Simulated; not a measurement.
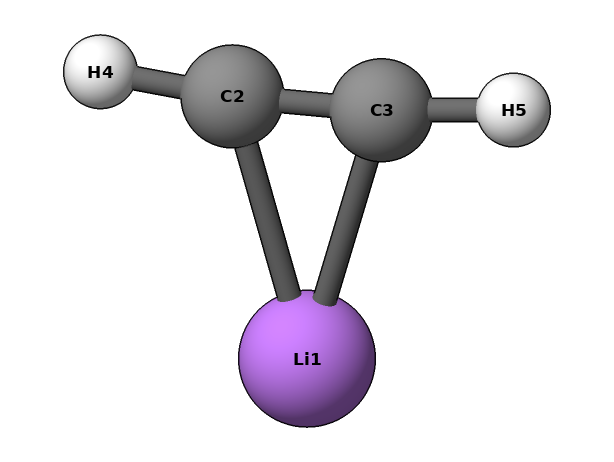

The questions are on Mulliken charges. The species has charge +1 and is a spin singlet. The geometry was computed by an optimisation with PBE-D4/def2-SVP. No frequency run is at hand to confirm it as a minimum. Level of theory: RKS PBE-D4/def2-SVP.

Give the Mulliken charges atom by atom.

```
atom  value (e)
 Li1       0.85
  C2      −0.05
  C3      −0.05
  H4       0.12
  H5       0.12
```

Mulliken values depend strongly on the basis set and can even reverse the polarity of a bond.

Cost: the run behind this (5 atoms in its input) took 3.1 s (wall time) on 2 threads of Arm Neoverse V1. The host was shared, and the program was a development build.
